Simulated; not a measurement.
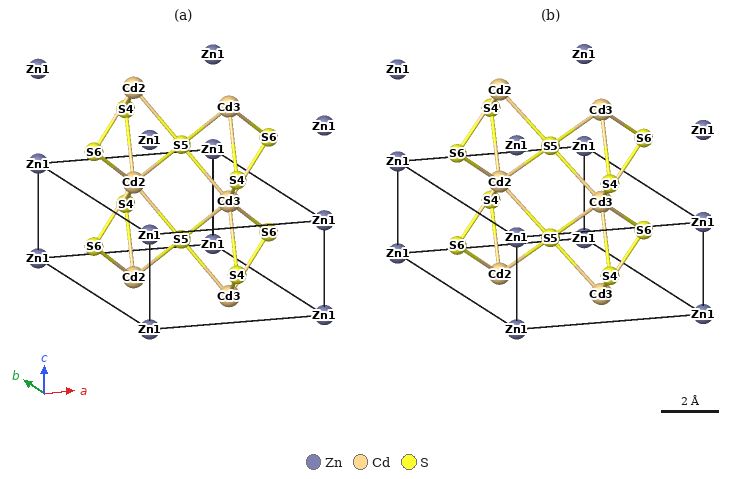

The structure of a crystal of ZnCd₂S₃ (a generated structure, set up in P6/mmm) (coarse preliminary run) before (left) and after (right) a relaxation, at one scale.

The picture is a ball-and-stick view of the cell of the calculation, repeated 1 × 1 × 2 with one cell outlined, seen from a free direction.

These are results of an electronic-structure code, DFT PBE, scalar-relativistic, plane waves, PAW, not measurements.

Input file:
```yaml
crystal:
  lattice:
    - [6.22169085, 0.0, 0.0]
    - [-3.11084542, 5.38814233, 0.0]
    - [0.0, 0.0, 3.89319459]
  atoms:
    - { symbol: Zn, position: [0.0, 0.0, 0.0] }
    - { symbol: Cd, position: [0.33333333, 0.66666667, 0.0] }
    - { symbol: Cd, position: [0.66666667, 0.33333333, 0.0] }
    - { symbol: S, position: [0.5, 0.0, 0.5] }
    - { symbol: S, position: [0.5, 0.5, 0.5] }
    - { symbol: S, position: [0.0, 0.5, 0.5] }
basis:
  ecutwfc: 420
kpoints:
  mp_grid: { grid: [3, 3, 4] }
hamiltonian:
  xc: pbe
scf:
  occupations: { method: gaussian, width: 0.1 }
  lower_state_search: "off"
output:
  forces: true
  stress: true
  eigenvalues: true
relax:
  adjacent_minimum: "off"
  f_tol: 0.04
  max_steps: 70
  cell: { stress_tol: 0.4 }
```

Run as
```bash
dft run input.yaml --threads 1 --pin off --max-ram 2560MiB --backend cpu --events-out ev --progress --plain --runs-dir out
```

> Summarise the run.

After 3 accepted moves (4 points after the start) the energy has fallen by 0.211 eV per cell of the calculation. All forces vanish by symmetry, so only the cell relaxes. Pressure: 4.36 GPa at the start and −0.05 GPa at the end. At 1 point the geometry stayed and the basis and grid were re-selected for the new cell (energy shift of 2.7 meV per cell of the calculation at most each time). No atom moves by more than 0.005 Å relative to the cell. Cell: a = b 6.222 → 6.643 Å (+6.8 %), c 3.893 → 3.783 Å (−2.8 %). Volume +10.8 %. Some distances before and after: Cd2–S4 2.649 → 2.693 Å. Among the angles between lasting bonds that change: Cd2–S6–Cd2 94.6° → 89.2°, Cd2–S6–Cd3 85.4° → 90.8°, S4–Cd2–S4 94.6° → 89.2°. The space group stays P6/mmm (No. 191). The run took 42 s on 1 thread of Intel(R) Xeon(R) Processor @ 2.50GHz (Skylake/Cascade Lake), on a shared host, peak memory 0.44 GiB.

Limits of the set-up: the k-point mesh may be coarse for a cell with partly filled bands.
